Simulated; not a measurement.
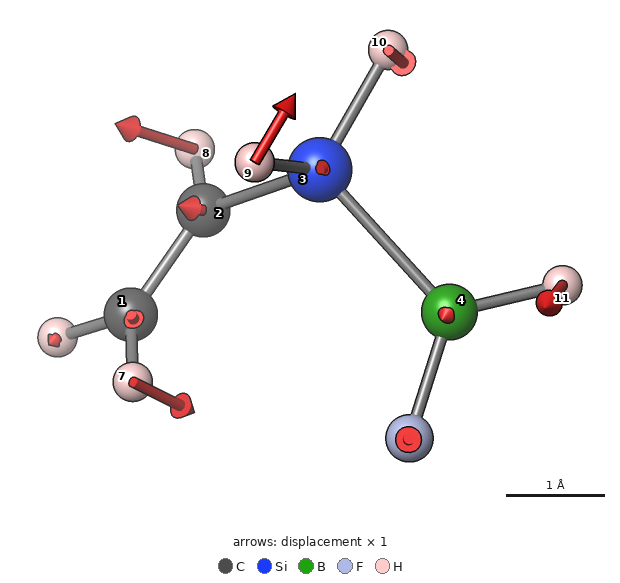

A relaxation of C₂H₆BFSi (coarse preliminary run). The starting structure is drawn; red arrows show the displacements, at their true length. The two geometries are superimposed by the best rigid fit.

A ball-and-stick model, seen at a tilt.

The start comes from a force field.

The calculation used an electronic-structure code, RKS PBE-D4/def2-SVP. Set-up: force threshold 0.03 eV/Å; at most 200 steps.

Which element moves most?

Answer. Hydrogen: up to 1.14 Å, against 0.40 Å for fluorine.

Describe the change and its energy.

Answer. An H atom moves most after the best rigid fit: 1.14 Å. Largest moves by element: H 1.14 Å, F 0.40 Å, C 0.37 Å, B 0.20 Å, Si 0.16 Å. Near-neighbour distances that change, for instance: C–H 1.042 → 1.107 Å, H–Si 1.451 → 1.513 Å, C–H 1.164 → 1.104 Å, C–Si 1.824 → 1.883 Å. Bond angles that change, for instance: H–Si–H 111.2° → 104.7°, F–B–H 122.1° → 115.7°, Si–B–H 116.5° → 122.5°. Among other motions, groups turn about C–Si by about 60°, B–Si by about 60°. Over 24 accepted moves (28 points after the start) the energy falls by 51.6 kJ/mol. Largest force component: 3.2 eV/Å at the start, 0.01 eV/Å at the end. The line search rejected the trial steps at points 9, 12, 16, 19 of the run, counted from 0. The run took 34 s on 4 threads of Arm Neoverse V1, with other jobs on the host.
